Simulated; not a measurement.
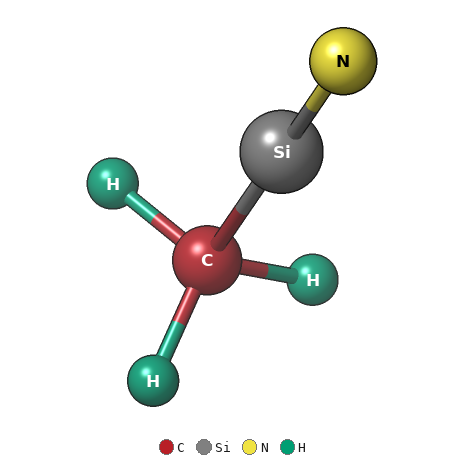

The geometry was computed by an optimisation with PBE0-D4/def2-TZVP. No frequency run is at hand to confirm it as a minimum. Level of theory: RKS PBE0-D4/def2-TZVPP.

### Give the HOMO energy (Kohn–Sham orbital) at this level.

−7.18 eV.

### Give the LUMO energy (Kohn–Sham orbital) at this level.

−1.81 eV.

The PBE0-D4/def2-TZVPP run behind this (6 atoms in its input) took 1.2 s (wall time) on 2 threads of Arm Neoverse V2. The host was shared with other jobs. The program was a development build.
